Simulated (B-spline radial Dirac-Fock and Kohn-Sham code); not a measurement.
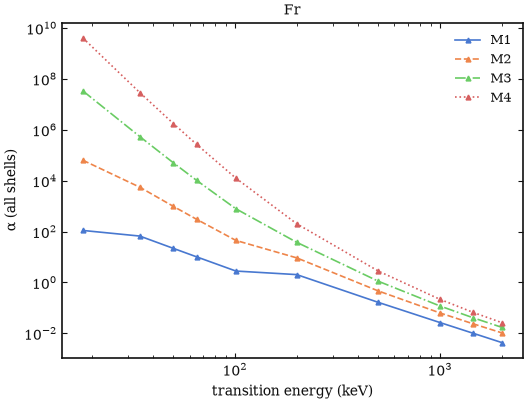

Total internal conversion coefficients against transition energy, at the marked points and joined by straight lines (also across edges). The total sums all shells and leaves out internal pair formation. It refers to francium (Z = 87). The calculation used a Dirac–Hartree–Slater potential of the neutral atom, no hole, surface-current nucleus (a B-spline radial code).

Question: How do the multipoles rank at 34.3 keV?

Answer: M4 (2.90 × 10⁷), M3 (539000), M2 (5520), M1 (66.2).

Question: Above what energy does an M1 transition emit more photons than conversion electrons?

Answer: Between 200 and 500 keV, where α drops through 1.
